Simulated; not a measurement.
BSiH$_{5}$OF (charge +1): molecular dynamics (part 1 of 5)

- system: BSiH$_{5}$OF, charge +1
- method: RKS LDA/def2-SVP

It belongs to a series of runs on one base structure; here: dynamics from the highest image of the converged band.

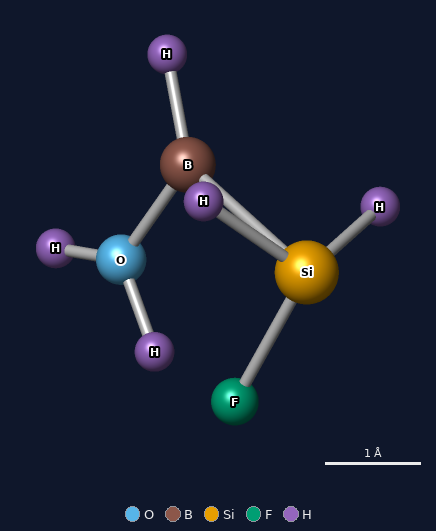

Figure 1. The structure as given in the input (ball-and-stick view, seen at a tilt).

## Input file
```yaml
crystal:
  periodic: [false, false, false]
  atoms:
    - { symbol: O, position_ang: [-0.362495, 1.129159, -0.253431] }
    - { symbol: B, position_ang: [0.755755, 0.303997, -0.11546] }
    - { symbol: Si, position_ang: [-0.125092, -1.569455, 0.388382] }
    - { symbol: F, position_ang: [-1.610973, -0.716338, 0.261209] }
    - { symbol: H, position_ang: [-0.375908, 2.090606, -0.485915] }
    - { symbol: H, position_ang: [-1.254175, 0.515854, -0.057236] }
    - { symbol: H, position_ang: [1.861656, 0.758282, -0.2849] }
    - { symbol: H, position_ang: [0.625014, -0.943386, 1.536374] }
    - { symbol: H, position_ang: [0.486218, -1.568709, -0.989036] }
total_charge: 1
basis:
  gaussian: { orbitals: def2-SVP }
hamiltonian:
  xc: lda
md:
  timestep: 0.5
  n_steps: 200
  ensemble: nve
  temperature: 100.0
  initial_velocities: maxwell_boltzmann
  seed: 6962
```

Machine: 2 threads of Intel Xeon @ 2.50GHz (Skylake/Cascade Lake), 16 GiB of memory available, shared host.

Run as:
```bash
dft run input.yaml --threads 2 --pin off --max-ram 3072MiB --backend cpu --events-out ev --progress --plain --runs-dir out
```

## The program's output
```
Engine: dft, x86_64-unknown-linux-gnu
Functional definition: SPW92
  exchange = slater_x
  correlation = pw_c
931 factors; their error is unknown
mean field evaluation 1: about -13298.0598 eV, gradient 8.7e1 eV
mean field evaluation 2: about -13242.2137 eV, gradient 1.9e2 eV
mean field evaluation 4: about -13311.6569 eV, gradient 1.5e1 eV
mean field evaluation 8: about -13312.3056 eV, gradient 2.3e-1 eV
mean field evaluation 16: about -13312.2525 eV, gradient 1.3e-4 eV
mean field -13312.25254249 eV, -489.2162575675 hartree, gradient 3.6e-5 eV, S^2 0.000000; 0 other end points of the search recorded, 0 dependent functions left out
the calculation of the forces begins
reference -13312.25257323 eV, -489.2162586974 hartree; 20, 20 occupied and 65, 65 virtual orbitals, 931 factors
md step     0: t =     0.00 fs  T =   100.0 K  F+E_penalty+E_count = -13312.25254249 eV  E_kin = 0.090482 eV  conserved = -13312.16206049 eV  (27 SCF iters)
these checks for a lower state are left out or cut short: starts, cluster_reference, orbital_swaps, neighbouring_geometries, increment
931 factors; their error is unknown
mean field -13312.25090345 eV, -489.2161973342 hartree, gradient 2.6e-5 eV, S^2 0.000000; 0 other end points of the search recorded, 0 dependent functions left out
the calculation of the forces begins
reference -13312.25093419 eV, -489.2161984639 hartree; 20, 20 occupied and 65, 65 virtual orbitals, 931 factors
md step     1: t =     0.50 fs  T =    98.2 K  F+E_penalty+E_count = -13312.25090345 eV  E_kin = 0.088874 eV  conserved = -13312.16202987 eV  (28 SCF iters)
[... from here on the SCF iterations and repeated set-up lines of each step are left out, up to the last step ...]
md step     2: t =     1.00 fs  T =    93.3 K  F+E_penalty+E_count = -13312.24634810 eV  E_kin = 0.084390 eV  conserved = -13312.16195842 eV  (29 SCF iters)
md step     3: t =     1.50 fs  T =    86.3 K  F+E_penalty+E_count = -13312.23997977 eV  E_kin = 0.078111 eV  conserved = -13312.16186892 eV  (29 SCF iters)
md step     4: t =     2.00 fs  T =    78.9 K  F+E_penalty+E_count = -13312.23319528 eV  E_kin = 0.071410 eV  conserved = -13312.16178536 eV  (28 SCF iters)
md step     5: t =     2.50 fs  T =    72.5 K  F+E_penalty+E_count = -13312.22730914 eV  E_kin = 0.065583 eV  conserved = -13312.16172661 eV  (29 SCF iters)
md step     6: t =     3.00 fs  T =    68.0 K  F+E_penalty+E_count = -13312.22325062 eV  E_kin = 0.061548 eV  conserved = -13312.16170307 eV  (29 SCF iters)
md step     7: t =     3.50 fs  T =    66.0 K  F+E_penalty+E_count = -13312.22139368 eV  E_kin = 0.059678 eV  conserved = -13312.16171587 eV  (29 SCF iters)
md step     8: t =     4.00 fs  T =    66.1 K  F+E_penalty+E_count = -13312.22154072 eV  E_kin = 0.059784 eV  conserved = -13312.16175699 eV  (29 SCF iters)
md step     9: t =     4.50 fs  T =    67.7 K  F+E_penalty+E_count = -13312.22304956 eV  E_kin = 0.061238 eV  conserved = -13312.16181188 eV  (29 SCF iters)
md step    10: t =     5.00 fs  T =    69.8 K  F+E_penalty+E_count = -13312.22506061 eV  E_kin = 0.063196 eV  conserved = -13312.16186438 eV  (29 SCF iters)
md step    11: t =     5.50 fs  T =    71.7 K  F+E_penalty+E_count = -13312.22675397 eV  E_kin = 0.064853 eV  conserved = -13312.16190108 eV  (29 SCF iters)
md step    12: t =     6.00 fs  T =    72.5 K  F+E_penalty+E_count = -13312.22755945 eV  E_kin = 0.065644 eV  conserved = -13312.16191577 eV  (29 SCF iters)
md step    13: t =     6.50 fs  T =    72.2 K  F+E_penalty+E_count = -13312.22725778 eV  E_kin = 0.065348 eV  conserved = -13312.16190948 eV  (29 SCF iters)
md step    14: t =     7.00 fs  T =    70.8 K  F+E_penalty+E_count = -13312.22596454 eV  E_kin = 0.064077 eV  conserved = -13312.16188779 eV  (30 SCF iters)
md step    15: t =     7.50 fs  T =    68.7 K  F+E_penalty+E_count = -13312.22404187 eV  E_kin = 0.062185 eV  conserved = -13312.16185723 eV  (30 SCF iters)
md step    16: t =     8.00 fs  T =    66.5 K  F+E_penalty+E_count = -13312.22200047 eV  E_kin = 0.060180 eV  conserved = -13312.16182037 eV  (30 SCF iters)
md step    17: t =     8.50 fs  T =    64.8 K  F+E_penalty+E_count = -13312.22043727 eV  E_kin = 0.058656 eV  conserved = -13312.16178080 eV  (30 SCF iters)
md step    18: t =     9.00 fs  T =    64.4 K  F+E_penalty+E_count = -13312.21997975 eV  E_kin = 0.058236 eV  conserved = -13312.16174352 eV  (28 SCF iters)
md step    19: t =     9.50 fs  T =    65.8 K  F+E_penalty+E_count = -13312.22120822 eV  E_kin = 0.059492 eV  conserved = -13312.16171586 eV  (30 SCF iters)
md step    20: t =    10.00 fs  T =    69.5 K  F+E_penalty+E_count = -13312.22454648 eV  E_kin = 0.062842 eV  conserved = -13312.16170465 eV  (30 SCF iters)
md step    21: t =    10.50 fs  T =    75.7 K  F+E_penalty+E_count = -13312.23016234 eV  E_kin = 0.068451 eV  conserved = -13312.16171101 eV  (30 SCF iters)
md step    22: t =    11.00 fs  T =    84.2 K  F+E_penalty+E_count = -13312.23794059 eV  E_kin = 0.076209 eV  conserved = -13312.16173193 eV  (29 SCF iters)
md step    23: t =    11.50 fs  T =    94.8 K  F+E_penalty+E_count = -13312.24754105 eV  E_kin = 0.085782 eV  conserved = -13312.16175855 eV  (29 SCF iters)
md step    24: t =    12.00 fs  T =   106.9 K  F+E_penalty+E_count = -13312.25853106 eV  E_kin = 0.096749 eV  conserved = -13312.16178168 eV  (29 SCF iters)
md step    25: t =    12.50 fs  T =   120.2 K  F+E_penalty+E_count = -13312.27053484 eV  E_kin = 0.108743 eV  conserved = -13312.16179189 eV  (29 SCF iters)
md step    26: t =    13.00 fs  T =   134.4 K  F+E_penalty+E_count = -13312.28337310 eV  E_kin = 0.121590 eV  conserved = -13312.16178342 eV  (29 SCF iters)
md step    27: t =    13.50 fs  T =   149.7 K  F+E_penalty+E_count = -13312.29716932 eV  E_kin = 0.135418 eV  conserved = -13312.16175135 eV  (29 SCF iters)
md step    28: t =    14.00 fs  T =   166.6 K  F+E_penalty+E_count = -13312.31243228 eV  E_kin = 0.150739 eV  conserved = -13312.16169301 eV  (28 SCF iters)
md step    29: t =    14.50 fs  T =   186.2 K  F+E_penalty+E_count = -13312.33010055 eV  E_kin = 0.168491 eV  conserved = -13312.16160927 eV  (28 SCF iters)
md step    30: t =    15.00 fs  T =   210.0 K  F+E_penalty+E_count = -13312.35152150 eV  E_kin = 0.190013 eV  conserved = -13312.16150827 eV  (27 SCF iters)
md step    31: t =    15.50 fs  T =   239.7 K  F+E_penalty+E_count = -13312.37832409 eV  E_kin = 0.216919 eV  conserved = -13312.16140485 eV  (28 SCF iters)
md step    32: t =    16.00 fs  T =   277.3 K  F+E_penalty+E_count = -13312.41218297 eV  E_kin = 0.250865 eV  conserved = -13312.16131794 eV  (28 SCF iters)
md step    33: t =    16.50 fs  T =   324.1 K  F+E_penalty+E_count = -13312.45452838 eV  E_kin = 0.293265 eV  conserved = -13312.16126364 eV  (27 SCF iters)
md step    34: t =    17.00 fs  T =   381.4 K  F+E_penalty+E_count = -13312.50631076 eV  E_kin = 0.345064 eV  conserved = -13312.16124721 eV  (28 SCF iters)
md step    35: t =    17.50 fs  T =   449.4 K  F+E_penalty+E_count = -13312.56792830 eV  E_kin = 0.406665 eV  conserved = -13312.16126301 eV  (27 SCF iters)
md step    36: t =    18.00 fs  T =   528.3 K  F+E_penalty+E_count = -13312.63933547 eV  E_kin = 0.478036 eV  conserved = -13312.16129935 eV  (27 SCF iters)
md step    37: t =    18.50 fs  T =   617.7 K  F+E_penalty+E_count = -13312.72024787 eV  E_kin = 0.558898 eV  conserved = -13312.16134974 eV  (28 SCF iters)
md step    38: t =    19.00 fs  T =   717.1 K  F+E_penalty+E_count = -13312.81027970 eV  E_kin = 0.648857 eV  conserved = -13312.16142301 eV  (27 SCF iters)
md step    39: t =    19.50 fs  T =   825.9 K  F+E_penalty+E_count = -13312.90885899 eV  E_kin = 0.747311 eV  conserved = -13312.16154800 eV  (29 SCF iters)
md step    40: t =    20.00 fs  T =   942.8 K  F+E_penalty+E_count = -13313.01484251 eV  E_kin = 0.853070 eV  conserved = -13312.16177247 eV  (29 SCF iters)
md step    41: t =    20.50 fs  T =  1065.1 K  F+E_penalty+E_count = -13313.12586081 eV  E_kin = 0.963710 eV  conserved = -13312.16215038 eV  (29 SCF iters)
md step    42: t =    21.00 fs  T =  1187.9 K  F+E_penalty+E_count = -13313.23758199 eV  E_kin = 1.074862 eV  conserved = -13312.16271958 eV  (29 SCF iters)
md step    43: t =    21.50 fs  T =  1303.9 K  F+E_penalty+E_count = -13313.34326226 eV  E_kin = 1.179801 eV  conserved = -13312.16346083 eV  (29 SCF iters)
md step    44: t =    22.00 fs  T =  1403.5 K  F+E_penalty+E_count = -13313.43415082 eV  E_kin = 1.269892 eV  conserved = -13312.16425909 eV  (28 SCF iters)
md step    45: t =    22.50 fs  T =  1477.0 K  F+E_penalty+E_count = -13313.50129417 eV  E_kin = 1.336399 eV  conserved = -13312.16489507 eV  (28 SCF iters)
md step    46: t =    23.00 fs  T =  1518.2 K  F+E_penalty+E_count = -13313.53878398 eV  E_kin = 1.373660 eV  conserved = -13312.16512380 eV  (28 SCF iters)
md step    47: t =    23.50 fs  T =  1527.7 K  F+E_penalty+E_count = -13313.54717082 eV  E_kin = 1.382289 eV  conserved = -13312.16488165 eV  (28 SCF iters)
md step    48: t =    24.00 fs  T =  1513.6 K  F+E_penalty+E_count = -13313.53404047 eV  E_kin = 1.369522 eV  conserved = -13312.16451814 eV  (29 SCF iters)
md step    49: t =    24.50 fs  T =  1485.4 K  F+E_penalty+E_count = -13313.50871690 eV  E_kin = 1.343987 eV  conserved = -13312.16472960 eV  (28 SCF iters)
md step    50: t =    25.00 fs  T =  1444.0 K  F+E_penalty+E_count = -13313.47248756 eV  E_kin = 1.306544 eV  conserved = -13312.16594334 eV  (29 SCF iters)
md step    51: t =    25.50 fs  T =  1376.7 K  F+E_penalty+E_count = -13313.41317740 eV  E_kin = 1.245655 eV  conserved = -13312.16752203 eV  (29 SCF iters)
md step    52: t =    26.00 fs  T =  1267.5 K  F+E_penalty+E_count = -13313.31464058 eV  E_kin = 1.146856 eV  conserved = -13312.16778493 eV  (29 SCF iters)
md step    53: t =    26.50 fs  T =  1121.3 K  F+E_penalty+E_count = -13313.17995148 eV  E_kin = 1.014533 eV  conserved = -13312.16541882 eV  (28 SCF iters)
md step    54: t =    27.00 fs  T =   979.7 K  F+E_penalty+E_count = -13313.04790610 eV  E_kin = 0.886486 eV  conserved = -13312.16142025 eV  (28 SCF iters)
md step    55: t =    27.50 fs  T =   904.0 K  F+E_penalty+E_count = -13312.97699656 eV  E_kin = 0.817949 eV  conserved = -13312.15904756 eV  (28 SCF iters)
md step    56: t =    28.00 fs  T =   927.6 K  F+E_penalty+E_count = -13312.99986129 eV  E_kin = 0.839342 eV  conserved = -13312.16051888 eV  (29 SCF iters)
md step    57: t =    28.50 fs  T =  1026.3 K  F+E_penalty+E_count = -13313.09303435 eV  E_kin = 0.928634 eV  conserved = -13312.16440058 eV  (29 SCF iters)
md step    58: t =    29.00 fs  T =  1136.7 K  F+E_penalty+E_count = -13313.19610962 eV  E_kin = 1.028512 eV  conserved = -13312.16759778 eV  (29 SCF iters)
md step    59: t =    29.50 fs  T =  1201.1 K  F+E_penalty+E_count = -13313.25530100 eV  E_kin = 1.086752 eV  conserved = -13312.16854882 eV  (29 SCF iters)
md step    60: t =    30.00 fs  T =  1194.2 K  F+E_penalty+E_count = -13313.24816357 eV  E_kin = 1.080524 eV  conserved = -13312.16763995 eV  (29 SCF iters)
md step    61: t =    30.50 fs  T =  1121.5 K  F+E_penalty+E_count = -13313.18070925 eV  E_kin = 1.014785 eV  conserved = -13312.16592439 eV  (30 SCF iters)
md step    62: t =    31.00 fs  T =  1004.6 K  F+E_penalty+E_count = -13313.07317330 eV  E_kin = 0.908974 eV  conserved = -13312.16419917 eV  (30 SCF iters)
md step    63: t =    31.50 fs  T =   867.9 K  F+E_penalty+E_count = -13312.94811245 eV  E_kin = 0.785295 eV  conserved = -13312.16281785 eV  (29 SCF iters)
md step    64: t =    32.00 fs  T =   732.3 K  F+E_penalty+E_count = -13312.82448571 eV  E_kin = 0.662643 eV  conserved = -13312.16184285 eV  (30 SCF iters)
md step    65: t =    32.50 fs  T =   613.3 K  F+E_penalty+E_count = -13312.71609441 eV  E_kin = 0.554882 eV  conserved = -13312.16121213 eV  (29 SCF iters)
md step    66: t =    33.00 fs  T =   520.8 K  F+E_penalty+E_count = -13312.63206101 eV  E_kin = 0.471220 eV  conserved = -13312.16084061 eV  (29 SCF iters)
md step    67: t =    33.50 fs  T =   461.1 K  F+E_penalty+E_count = -13312.57783032 eV  E_kin = 0.417168 eV  conserved = -13312.16066209 eV  (29 SCF iters)
md step    68: t =    34.00 fs  T =   437.0 K  F+E_penalty+E_count = -13312.55600269 eV  E_kin = 0.395363 eV  conserved = -13312.16063951 eV  (29 SCF iters)
md step    69: t =    34.50 fs  T =   448.8 K  F+E_penalty+E_count = -13312.56681837 eV  E_kin = 0.406062 eV  conserved = -13312.16075615 eV  (30 SCF iters)
md step    70: t =    35.00 fs  T =   494.4 K  F+E_penalty+E_count = -13312.60838627 eV  E_kin = 0.447384 eV  conserved = -13312.16100182 eV  (30 SCF iters)
md step    71: t =    35.50 fs  T =   569.7 K  F+E_penalty+E_count = -13312.67685072 eV  E_kin = 0.515490 eV  conserved = -13312.16136038 eV  (32 SCF iters)
md step    72: t =    36.00 fs  T =   668.5 K  F+E_penalty+E_count = -13312.76666588 eV  E_kin = 0.604859 eV  conserved = -13312.16180704 eV  (31 SCF iters)
md step    73: t =    36.50 fs  T =   783.3 K  F+E_penalty+E_count = -13312.87102298 eV  E_kin = 0.708711 eV  conserved = -13312.16231163 eV  (32 SCF iters)
md step    74: t =    37.00 fs  T =   905.7 K  F+E_penalty+E_count = -13312.98236449 eV  E_kin = 0.819520 eV  conserved = -13312.16284451 eV  (30 SCF iters)
md step    75: t =    37.50 fs  T =  1027.3 K  F+E_penalty+E_count = -13313.09288939 eV  E_kin = 0.929511 eV  conserved = -13312.16337831 eV  (31 SCF iters)
md step    76: t =    38.00 fs  T =  1139.6 K  F+E_penalty+E_count = -13313.19502444 eV  E_kin = 1.031143 eV  conserved = -13312.16388149 eV  (29 SCF iters)
md step    77: t =    38.50 fs  T =  1235.2 K  F+E_penalty+E_count = -13313.28193590 eV  E_kin = 1.117621 eV  conserved = -13312.16431446 eV  (29 SCF iters)
md step    78: t =    39.00 fs  T =  1308.0 K  F+E_penalty+E_count = -13313.34813228 eV  E_kin = 1.183492 eV  conserved = -13312.16463987 eV  (29 SCF iters)
md step    79: t =    39.50 fs  T =  1354.0 K  F+E_penalty+E_count = -13313.38999674 eV  E_kin = 1.225145 eV  conserved = -13312.16485196 eV  (29 SCF iters)
md step    80: t =    40.00 fs  T =  1371.4 K  F+E_penalty+E_count = -13313.40583836 eV  E_kin = 1.240837 eV  conserved = -13312.16500129 eV  (27 SCF iters)
md step    81: t =    40.50 fs  T =  1359.4 K  F+E_penalty+E_count = -13313.39515080 eV  E_kin = 1.229985 eV  conserved = -13312.16516585 eV  (27 SCF iters)
md step    82: t =    41.00 fs  T =  1317.6 K  F+E_penalty+E_count = -13313.35750453 eV  E_kin = 1.192152 eV  conserved = -13312.16535214 eV  (28 SCF iters)
md step    83: t =    41.50 fs  T =  1245.6 K  F+E_penalty+E_count = -13313.29243299 eV  E_kin = 1.127032 eV  conserved = -13312.16540089 eV  (30 SCF iters)
md step    84: t =    42.00 fs  T =  1145.5 K  F+E_penalty+E_count = -13313.20153619 eV  E_kin = 1.036500 eV  conserved = -13312.16503582 eV  (30 SCF iters)
md step    85: t =    42.50 fs  T =  1025.6 K  F+E_penalty+E_count = -13313.09206017 eV  E_kin = 0.927967 eV  conserved = -13312.16409333 eV  (29 SCF iters)
md step    86: t =    43.00 fs  T =   902.0 K  F+E_penalty+E_count = -13312.97886677 eV  E_kin = 0.816120 eV  conserved = -13312.16274721 eV  (28 SCF iters)
md step    87: t =    43.50 fs  T =   796.1 K  F+E_penalty+E_count = -13312.88178171 eV  E_kin = 0.720283 eV  conserved = -13312.16149878 eV  (30 SCF iters)
md step    88: t =    44.00 fs  T =   726.8 K  F+E_penalty+E_count = -13312.81851195 eV  E_kin = 0.657632 eV  conserved = -13312.16088033 eV  (29 SCF iters)
md step    89: t =    44.50 fs  T =   703.1 K  F+E_penalty+E_count = -13312.79722737 eV  E_kin = 0.636134 eV  conserved = -13312.16109318 eV  (29 SCF iters)
md step    90: t =    45.00 fs  T =   720.4 K  F+E_penalty+E_count = -13312.81373453 eV  E_kin = 0.651826 eV  conserved = -13312.16190806 eV  (29 SCF iters)
md step    91: t =    45.50 fs  T =   764.6 K  F+E_penalty+E_count = -13312.85469428 eV  E_kin = 0.691812 eV  conserved = -13312.16288202 eV  (29 SCF iters)
md step    92: t =    46.00 fs  T =   818.2 K  F+E_penalty+E_count = -13312.90401719 eV  E_kin = 0.740368 eV  conserved = -13312.16364884 eV  (28 SCF iters)
md step    93: t =    46.50 fs  T =   866.8 K  F+E_penalty+E_count = -13312.94836792 eV  E_kin = 0.784312 eV  conserved = -13312.16405638 eV  (28 SCF iters)
md step    94: t =    47.00 fs  T =   901.3 K  F+E_penalty+E_count = -13312.97966354 eV  E_kin = 0.815528 eV  conserved = -13312.16413562 eV  (28 SCF iters)
md step    95: t =    47.50 fs  T =   918.2 K  F+E_penalty+E_count = -13312.99482363 eV  E_kin = 0.830813 eV  conserved = -13312.16401068 eV  (29 SCF iters)
md step    96: t =    48.00 fs  T =   917.6 K  F+E_penalty+E_count = -13312.99405782 eV  E_kin = 0.830245 eV  conserved = -13312.16381247 eV  (29 SCF iters)
md step    97: t =    48.50 fs  T =   901.1 K  F+E_penalty+E_count = -13312.97898272 eV  E_kin = 0.815361 eV  conserved = -13312.16362173 eV  (29 SCF iters)
md step    98: t =    49.00 fs  T =   870.8 K  F+E_penalty+E_count = -13312.95140597 eV  E_kin = 0.787947 eV  conserved = -13312.16345869 eV  (29 SCF iters)
md step    99: t =    49.50 fs  T =   828.5 K  F+E_penalty+E_count = -13312.91297892 eV  E_kin = 0.749678 eV  conserved = -13312.16330080 eV  (30 SCF iters)
md step   100: t =    50.00 fs  T =   776.3 K  F+E_penalty+E_count = -13312.86548418 eV  E_kin = 0.702373 eV  conserved = -13312.16311118 eV  (30 SCF iters)
md step   101: t =    50.50 fs  T =   716.7 K  F+E_penalty+E_count = -13312.81135657 eV  E_kin = 0.648494 eV  conserved = -13312.16286251 eV  (30 SCF iters)
md step   102: t =    51.00 fs  T =   653.7 K  F+E_penalty+E_count = -13312.75407414 eV  E_kin = 0.591523 eV  conserved = -13312.16255123 eV  (30 SCF iters)
md step   103: t =    51.50 fs  T =   592.4 K  F+E_penalty+E_count = -13312.69819816 eV  E_kin = 0.536000 eV  conserved = -13312.16219850 eV  (29 SCF iters)
md step   104: t =    52.00 fs  T =   538.4 K  F+E_penalty+E_count = -13312.64902286 eV  E_kin = 0.487179 eV  conserved = -13312.16184431 eV  (29 SCF iters)
md step   105: t =    52.50 fs  T =   497.8 K  F+E_penalty+E_count = -13312.61194157 eV  E_kin = 0.450407 eV  conserved = -13312.16153408 eV  (30 SCF iters)
md step   106: t =    53.00 fs  T =   475.7 K  F+E_penalty+E_count = -13312.59172987 eV  E_kin = 0.430425 eV  conserved = -13312.16130458 eV  (30 SCF iters)
md step   107: t =    53.50 fs  T =   476.1 K  F+E_penalty+E_count = -13312.59194935 eV  E_kin = 0.430772 eV  conserved = -13312.16117718 eV  (30 SCF iters)
md step   108: t =    54.00 fs  T =   501.1 K  F+E_penalty+E_count = -13312.61459304 eV  E_kin = 0.453436 eV  conserved = -13312.16115705 eV  (31 SCF iters)
md step   109: t =    54.50 fs  T =   551.2 K  F+E_penalty+E_count = -13312.65998386 eV  E_kin = 0.498745 eV  conserved = -13312.16123915 eV  (30 SCF iters)
md step   110: t =    55.00 fs  T =   624.9 K  F+E_penalty+E_count = -13312.72684059 eV  E_kin = 0.565424 eV  conserved = -13312.16141633 eV  (30 SCF iters)
md step   111: t =    55.50 fs  T =   719.2 K  F+E_penalty+E_count = -13312.81239777 eV  E_kin = 0.650712 eV  conserved = -13312.16168541 eV  (31 SCF iters)
md step   112: t =    56.00 fs  T =   829.4 K  F+E_penalty+E_count = -13312.91249759 eV  E_kin = 0.750452 eV  conserved = -13312.16204551 eV  (29 SCF iters)
md step   113: t =    56.50 fs  T =   949.5 K  F+E_penalty+E_count = -13313.02164711 eV  E_kin = 0.859150 eV  conserved = -13312.16249683 eV  (28 SCF iters)
```

The LDA/def2-SVP dynamics run behind this (9 atoms in its input) took 3 min of wall time on 2 threads of Intel Xeon Platinum 8259CL (Skylake/Cascade Lake). The machine was shared, so the time is rough. The program was a development build.
